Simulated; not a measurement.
**Geometry relaxation of C₂H₅ClOSi**

System: C₂H₅ClOSi.
Method: RKS r2SCAN-D4/def2-SVP.

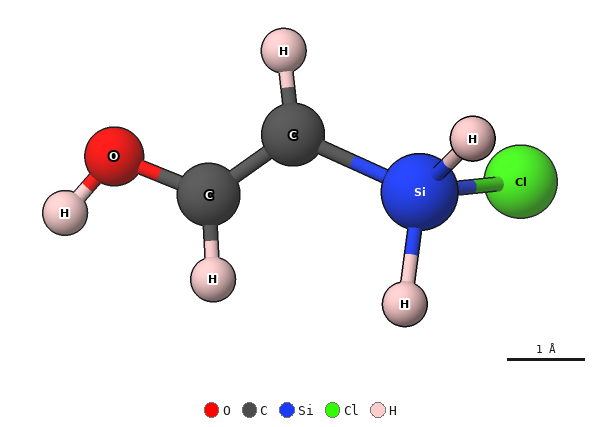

**Figure 1.** The input geometry (ball-and-stick view, seen on its broad side). Bond lengths as drawn: Cl–Si 2.10 Å, C–C 1.35 Å, C–H 1.10 to 1.11 Å, C–O 1.35 Å, C–Si 1.85 Å, H–O 0.97 Å and H–Si 1.50 Å.

### Input
```yaml
crystal:
  periodic: [false, false, false]
  atoms:
    - { symbol: O, position_ang: [-0.709263, 2.364623, -0.028644] }
    - { symbol: C, position_ang: [-0.194577, 1.147736, 0.264835] }
    - { symbol: C, position_ang: [-0.199158, 0.112264, -0.609102] }
    - { symbol: Si, position_ang: [0.509335, -1.525536, -0.13742] }
    - { symbol: Cl, position_ang: [-0.982461, -2.981131, 0.102466] }
    - { symbol: H, position_ang: [-0.593305, 2.955025, 0.737545] }
    - { symbol: H, position_ang: [0.241392, 1.041564, 1.279123] }
    - { symbol: H, position_ang: [-0.65818, 0.27842, -1.600195] }
    - { symbol: H, position_ang: [1.225985, -1.380331, 1.177603] }
    - { symbol: H, position_ang: [1.443532, -2.063735, -1.183111] }
basis:
  gaussian: { orbitals: def2-SVP }
hamiltonian:
  xc: r2scan
  dispersion: d4
output:
  forces: true
relax:
  f_tol: 0.003
  max_steps: 120
```

Launched with:
```bash
dft run input.yaml --threads 1 --pin off --max-ram 2560MiB --backend cpu --events-out ev --progress --plain --runs-dir out
```

### Log
```
The last accepted step is kept in [file] (removed where the run ends without a failure and the disk answers)
Engine: dft, x86_64-unknown-linux-gnu
Functional definition: r2SCAN
  parameter k0 = 0.174
  parameter k1 = 0.065
  parameter a1 = 4.9479
  exchange = r2scan_x(k0 = k0, k1 = k1, a1 = a1)
  correlation = r2scan_c
1140 factors; their error is unknown
mean field evaluation 1: about -24584.2611 eV, gradient 5.1e1 eV
mean field evaluation 2: about -24577.6903 eV, gradient 7.1e1 eV
mean field evaluation 4: about -24590.2001 eV, gradient 3.3e0 eV
mean field evaluation 8: about -24590.2277 eV, gradient 1.9e-1 eV
mean field evaluation 16: about -24590.1545 eV, gradient 2.1e-4 eV
mean field -24590.15452162 eV, -903.6715108643 hartree, gradient 6.8e-6 eV, S^2 0.000000; 0 other end points of the search recorded, 0 dependent functions left out
the calculation of the forces begins
reference -24590.15453080 eV, -903.6715112017 hartree; 28, 28 occupied and 75, 75 virtual orbitals, 1140 factors
relax step   1: F+E_penalty+E_count = -24590.20919391 eV  Δ(F+E_penalty+E_count) = +0.000e0 eV  max|allowed force component| = 3.852e-1 eV/Å  Δτ_max = 0.0000 Å  (30 SCF iters, accepted)
these checks for a lower state are left out or cut short: starts, cluster_reference, orbital_swaps, neighbouring_geometries, increment
1140 factors; their error is unknown
mean field -24590.16496317 eV, -903.6718945840 hartree, gradient 1.1e-5 eV, S^2 0.000000; 0 other end points of the search recorded, 0 dependent functions left out
the calculation of the forces begins
reference -24590.16497233 eV, -903.6718949205 hartree; 28, 28 occupied and 75, 75 virtual orbitals, 1140 factors
relax step   2: F+E_penalty+E_count = -24590.21972679 eV  Δ(F+E_penalty+E_count) = -1.053e-2 eV  max|allowed force component| = 1.317e-1 eV/Å  Δτ_max = 0.0141 Å  (33 SCF iters, accepted)
these checks for a lower state are left out or cut short: starts, cluster_reference, orbital_swaps, neighbouring_geometries, increment
1140 factors; their error is unknown
mean field evaluation 32: about -24590.1656 eV, gradient 1.1e-5 eV
mean field -24590.16560110 eV, -903.6719180274 hartree, gradient 1.1e-5 eV, S^2 0.000000; 0 other end points of the search recorded, 0 dependent functions left out
the calculation of the forces begins
reference -24590.16561025 eV, -903.6719183637 hartree; 28, 28 occupied and 75, 75 virtual orbitals, 1140 factors
relax step   3: F+E_penalty+E_count = -24590.22036873 eV  Δ(F+E_penalty+E_count) = -6.419e-4 eV  max|allowed force component| = 6.929e-2 eV/Å  Δτ_max = 0.0084 Å  (32 SCF iters, accepted)
these checks for a lower state are left out or cut short: starts, cluster_reference, orbital_swaps, neighbouring_geometries, increment
1140 factors; their error is unknown
mean field -24590.16588384 eV, -903.6719284180 hartree, gradient 1.1e-5 eV, S^2 0.000000; 0 other end points of the search recorded, 0 dependent functions left out
the calculation of the forces begins
reference -24590.16589299 eV, -903.6719287544 hartree; 28, 28 occupied and 75, 75 virtual orbitals, 1140 factors
relax step   4: F+E_penalty+E_count = -24590.22065666 eV  Δ(F+E_penalty+E_count) = -2.879e-4 eV  max|allowed force component| = 2.590e-2 eV/Å  Δτ_max = 0.0068 Å  (32 SCF iters, accepted)
these checks for a lower state are left out or cut short: starts, cluster_reference, orbital_swaps, neighbouring_geometries, increment
1140 factors; their error is unknown
mean field -24590.16597756 eV, -903.6719318622 hartree, gradient 1.1e-5 eV, S^2 0.000000; 0 other end points of the search recorded, 0 dependent functions left out
the calculation of the forces begins
reference -24590.16598672 eV, -903.6719321989 hartree; 28, 28 occupied and 75, 75 virtual orbitals, 1140 factors
relax step   5: F+E_penalty+E_count = -24590.22073068 eV  Δ(F+E_penalty+E_count) = -7.402e-5 eV  max|allowed force component| = 8.797e-3 eV/Å  Δτ_max = 0.0074 Å  (32 SCF iters, accepted)
these checks for a lower state are left out or cut short: starts, cluster_reference, orbital_swaps, neighbouring_geometries, increment
1140 factors; their error is unknown
mean field -24590.16602335 eV, -903.6719335448 hartree, gradient 1.1e-5 eV, S^2 0.000000; 0 other end points of the search recorded, 0 dependent functions left out
the calculation of the forces begins
reference -24590.16603251 eV, -903.6719338816 hartree; 28, 28 occupied and 75, 75 virtual orbitals, 1140 factors
relax step   6: F+E_penalty+E_count = -24590.22076596 eV  Δ(F+E_penalty+E_count) = -3.528e-5 eV  max|allowed force component| = 4.020e-3 eV/Å  Δτ_max = 0.0065 Å  (33 SCF iters, accepted)
these checks for a lower state are left out or cut short: starts, cluster_reference, orbital_swaps, neighbouring_geometries, increment
1140 factors; their error is unknown
mean field -24590.16603032 eV, -903.6719338010 hartree, gradient 2.2e-5 eV, S^2 0.000000; 0 other end points of the search recorded, 0 dependent functions left out
the calculation of the forces begins
reference -24590.16603948 eV, -903.6719341378 hartree; 28, 28 occupied and 75, 75 virtual orbitals, 1140 factors
relax step   7: F+E_penalty+E_count = -24590.22077136 eV  Δ(F+E_penalty+E_count) = -5.399e-6 eV  max|allowed force component| = 1.112e-3 eV/Å  Δτ_max = 0.0016 Å  (23 SCF iters, accepted)
1140 factors; their error is unknown
mean field evaluation 64: about -24577.8032 eV, gradient 7.0e1 eV
```

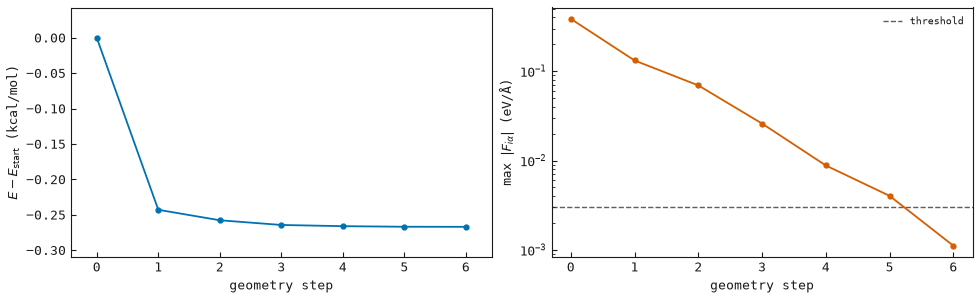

**Figure 2.** Progress of the relaxation, step by step (the first geometry is step 0 here and step 1 in the log).

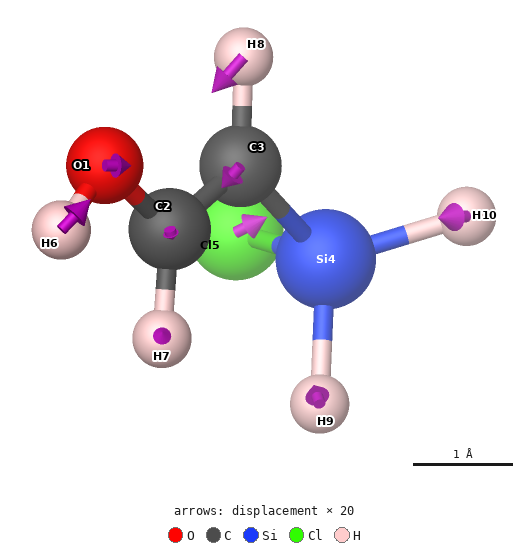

**Figure 3.** The starting structure with the displacements as pink arrows, magnified 20 times (ball-and-stick view, seen at a tilt). The two geometries are laid on each other by the best rigid fit. Over 6 geometry steps the energy falls by 0.27 kcal/mol. The largest force component goes from 0.39 to 0.0011 eV/Å. The largest move after the best rigid fit is that of H8, 0.025 Å. Largest moves by element: H 0.025 Å, Cl 0.019 Å, C 0.016 Å, O 0.016 Å, Si 0.004 Å. Among the contacts that change: Si4–H10 1.502 → 1.489 Å, Si4–Cl5 2.098 → 2.088 Å, O1–H6 0.974 → 0.965 Å, C3–Si4 1.846 → 1.837 Å. (Atoms are counted from 1 in the order of the input.)

```
mean field -24590.16603032 eV, -903.6719338010 hartree, gradient 2.1e-5 eV, S^2 0.000000; 1 other end points of the search recorded, 0 dependent functions left out
the calculation of the forces begins
reference -24590.16603948 eV, -903.6719341378 hartree; 28, 28 occupied and 75, 75 virtual orbitals, 1140 factors
Total energy: -24590.22078052 eV, -903.6739458339 hartree
Atom 0 at    -0.700333     2.353447    -0.034709 Å, force     0.000215    -0.000670    -0.000448 eV/Å
Atom 1 at    -0.192032     1.143248     0.268953 Å, force     0.000166     0.001021     0.000071 eV/Å
Atom 2 at    -0.204037     0.108230    -0.594409 Å, force     0.000507     0.000092    -0.000178 eV/Å
Atom 3 at     0.507973    -1.522309    -0.135925 Å, force     0.000156    -0.000130     0.000165 eV/Å
Atom 4 at    -0.970789    -2.979594     0.087887 Å, force     0.000234     0.001112    -0.000328 eV/Å
Atom 5 at    -0.589129     2.949196     0.716801 Å, force    -0.000600     0.000277     0.000504 eV/Å
Atom 6 at     0.242777     1.049410     1.276006 Å, force     0.000407    -0.000375    -0.000632 eV/Å
Atom 7 at    -0.663646     0.280662    -1.576320 Å, force    -0.000924    -0.000490     0.000792 eV/Å
Atom 8 at     1.215481    -1.388927     1.170819 Å, force    -0.000725    -0.000406     0.000324 eV/Å
Atom 9 at     1.437034    -2.044464    -1.176005 Å, force     0.000564    -0.000431    -0.000270 eV/Å
Dipole moment:     0.199965     0.692329     0.314781 e Å
```

### Trajectory as extended XYZ (Å, eV, eV/Å), 7 frames, from step=1 to step=7
```
10
Properties=species:S:1:pos:R:3:forces:R:3 step=1 energy=-24590.20919
O    -0.7093    2.3646   -0.0286    0.1742  -0.0235   0.3852
C    -0.1946    1.1477    0.2648    0.0010  -0.1104  -0.0646
C    -0.1992    0.1123   -0.6091   -0.0467   0.1778   0.0903
Si    0.5093   -1.5255   -0.1374    0.0764  -0.0038   0.0088
Cl   -0.9825   -2.9811    0.1025    0.1302   0.1270  -0.0217
H    -0.5933    2.9550    0.7375   -0.0546  -0.2576  -0.3415
H     0.2414    1.0416    1.2791   -0.1120   0.0498  -0.2494
H    -0.6582    0.2784   -1.6002    0.0945  -0.0046   0.2260
H     1.2260   -1.3803    1.1776   -0.1134  -0.0320  -0.1930
H     1.4435   -2.0637   -1.1831   -0.1495   0.0774   0.1599
10
Properties=species:S:1:pos:R:3:forces:R:3 step=2 energy=-24590.21973
O    -0.7038    2.3570   -0.0310    0.0559  -0.0301   0.1317
C    -0.1961    1.1426    0.2666    0.0134   0.0074  -0.0334
C    -0.2019    0.1114   -0.6033    0.0149  -0.0046   0.0185
Si    0.5113   -1.5206   -0.1373   -0.0085   0.0251  -0.0045
Cl   -0.9736   -2.9704    0.1001    0.0067   0.0012  -0.0026
H    -0.5904    2.9456    0.7288   -0.0248  -0.0568  -0.0990
H     0.2382    1.0404    1.2754   -0.0370   0.0226  -0.0603
H    -0.6569    0.2814   -1.5897    0.0213   0.0052   0.0626
H     1.2202   -1.3823    1.1712   -0.0169   0.0001  -0.0483
H     1.4363   -2.0563   -1.1779   -0.0250   0.0300   0.0353
10
Properties=species:S:1:pos:R:3:forces:R:3 step=3 energy=-24590.22037
O    -0.7034    2.3526   -0.0312    0.0281  -0.0161  -0.0060
C    -0.1879    1.1433    0.2651   -0.0693  -0.0019   0.0123
C    -0.1976    0.1113   -0.6012    0.0085  -0.0395   0.0021
Si    0.5068   -1.5215   -0.1365    0.0161   0.0276  -0.0127
Cl   -0.9755   -2.9731    0.0984    0.0000   0.0046  -0.0023
H    -0.5946    2.9418    0.7254   -0.0013   0.0238   0.0053
H     0.2395    1.0431    1.2743    0.0230   0.0107   0.0045
H    -0.6566    0.2820   -1.5832   -0.0052   0.0119  -0.0092
H     1.2186   -1.3817    1.1665   -0.0015  -0.0061   0.0167
H     1.4340   -2.0490   -1.1745    0.0016  -0.0149  -0.0106
10
Properties=species:S:1:pos:R:3:forces:R:3 step=4 energy=-24590.22066
O    -0.7019    2.3527   -0.0321   -0.0018  -0.0152  -0.0037
C    -0.1938    1.1415    0.2679    0.0169   0.0179  -0.0155
C    -0.2002    0.1100   -0.5993    0.0004  -0.0259   0.0051
Si    0.5085   -1.5210   -0.1368   -0.0030   0.0116  -0.0027
Cl   -0.9742   -2.9724    0.0964   -0.0026  -0.0055  -0.0007
H    -0.5926    2.9436    0.7231   -0.0033   0.0189   0.0085
H     0.2410    1.0449    1.2743   -0.0049  -0.0017   0.0142
H    -0.6564    0.2823   -1.5823   -0.0088   0.0070  -0.0076
H     1.2183   -1.3832    1.1676    0.0030  -0.0031   0.0100
H     1.4346   -2.0495   -1.1756    0.0041  -0.0040  -0.0076
10
Properties=species:S:1:pos:R:3:forces:R:3 step=5 energy=-24590.22073
O    -0.7007    2.3534   -0.0344   -0.0012  -0.0017   0.0001
C    -0.1928    1.1430    0.2690   -0.0013   0.0023  -0.0086
C    -0.2005    0.1095   -0.5964   -0.0088   0.0023   0.0003
Si    0.5090   -1.5216   -0.1364    0.0014  -0.0077  -0.0031
Cl   -0.9729   -2.9747    0.0937   -0.0013  -0.0010  -0.0007
H    -0.5924    2.9481    0.7184   -0.0007  -0.0013   0.0005
H     0.2376    1.0472    1.2775    0.0066   0.0018   0.0050
H    -0.6590    0.2823   -1.5790    0.0082  -0.0010   0.0071
H     1.2207   -1.3902    1.1682   -0.0032   0.0056   0.0026
H     1.4344   -2.0480   -1.1774    0.0004   0.0008  -0.0032
10
Properties=species:S:1:pos:R:3:forces:R:3 step=6 energy=-24590.22077
O    -0.7006    2.3534   -0.0344    0.0005   0.0015  -0.0015
C    -0.1923    1.1432    0.2690   -0.0014  -0.0011   0.0006
C    -0.2039    0.1084   -0.5946    0.0040  -0.0012  -0.0032
Si    0.5081   -1.5223   -0.1362   -0.0015   0.0022   0.0021
Cl   -0.9711   -2.9790    0.0891    0.0006   0.0008  -0.0006
H    -0.5893    2.9493    0.7170   -0.0004  -0.0014   0.0005
H     0.2418    1.0488    1.2763    0.0012   0.0008   0.0011
H    -0.6623    0.2812   -1.5770   -0.0024  -0.0007   0.0019
H     1.2163   -1.3887    1.1701   -0.0010  -0.0007   0.0009
H     1.4366   -2.0452   -1.1763    0.0004  -0.0001  -0.0017
10
Properties=species:S:1:pos:R:3:forces:R:3 step=7 energy=-24590.22077
O    -0.7003    2.3534   -0.0347    0.0002  -0.0007  -0.0004
C    -0.1920    1.1432    0.2690    0.0002   0.0010   0.0001
C    -0.2040    0.1082   -0.5944    0.0005   0.0001  -0.0002
Si    0.5080   -1.5223   -0.1359    0.0002  -0.0001   0.0002
Cl   -0.9708   -2.9796    0.0879    0.0002   0.0011  -0.0003
H    -0.5891    2.9492    0.7168   -0.0006   0.0003   0.0005
H     0.2428    1.0494    1.2760    0.0004  -0.0004  -0.0006
H    -0.6636    0.2807   -1.5763   -0.0009  -0.0005   0.0008
H     1.2155   -1.3889    1.1708   -0.0007  -0.0004   0.0003
H     1.4370   -2.0445   -1.1760    0.0006  -0.0004  -0.0003
```

### Results in brief

```csv
quantity,value
outcome,converged
total energy,−24590.2208 eV
mean-field energy,−24590.1660 eV
largest force (length of the vector) at the end,0.001 eV/Å
hardware,"1 thread of Intel Xeon @ 2.70GHz, 189 GiB of memory available, shared host"
wall time,81 s
peak memory,0.18 GiB
```
